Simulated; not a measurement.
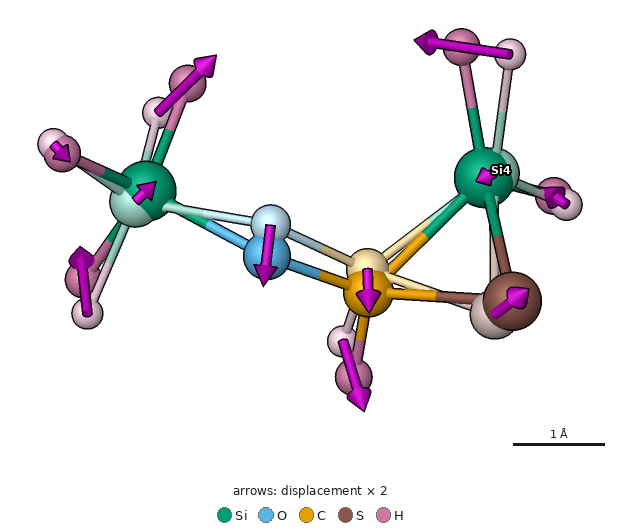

A relaxation of CH6OSSi2 (coarse preliminary run). The starting structure is drawn faded, the final one solid; purple arrows show the displacements, magnified 2 times. The two geometries are superimposed by the best rigid fit.

Style: ball-and-stick. Shown at a tilt.

The start comes from a force field.

These are results of an electronic-structure code, RKS PBE-D4/def2-SVP, not measurements. Set-up: force threshold 0.03 eV/Å; at most 200 steps.

**What happened in the run?**

The energy falls by 0.571 eV in 14 accepted moves (15 points after the start). The largest force component goes from 2.6 to 0.028 eV/Å. The line search rejected the trial step at point 3 of the run, counted from 0. The largest move after the best rigid fit is that of an H atom, 0.67 Å. By element the largest moves are H 0.67 Å, O 0.35 Å, S 0.33 Å, C 0.26 Å, Si 0.17 Å. Near-neighbour distances that change, for instance: C–S 1.721 → 1.877 Å, H–Si 1.414 → 1.499 Å, H–Si 1.439 → 1.506 Å, C–Si 1.839 → 1.893 Å. Among the angles between lasting bonds that change: S–Si–H 106.2° → 118.4°, H–Si–H 123.0° → 113.6°, S–Si–H 110.4° → 118.7°. Among other motions, torsion angles change about C–O by about 30°.

Cost: the run behind this (11 atoms in its input) took 26 s of wall time on 4 threads of Arm Neoverse V1. Launch command: `dft run in.yaml --threads 4 --pin off --events-out ev --progress --plain --max-ram 10444MiB`. The host was shared, so the time is rough. The program was a development build.
